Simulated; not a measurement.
# Honeycomb InAs monolayer: how its atoms lie

Honeycomb InAs monolayer; a = 4.337 Å in the plane. This is the relaxed structure, by PBE with D3(BJ) dispersion.

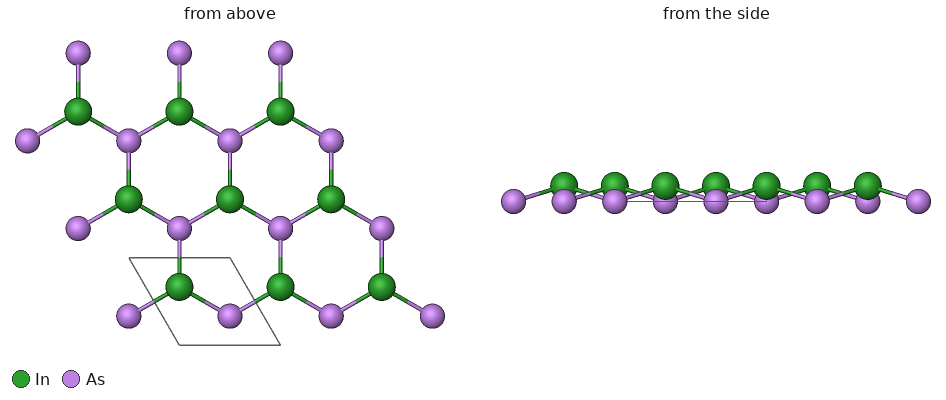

From bottom to top the planes hold As, In, and the layer measures 0.67 Å from the lowest to the highest nuclei. Each In has three As neighbours, 2.59 Å away, in a flat triangle.

Run time: 55 s on 2 threads of Arm Neoverse V1, shared host (cell relaxation, PBE-D3(BJ), InAs, 2 atoms, k-mesh 12×12×1, cutoff 420 eV).
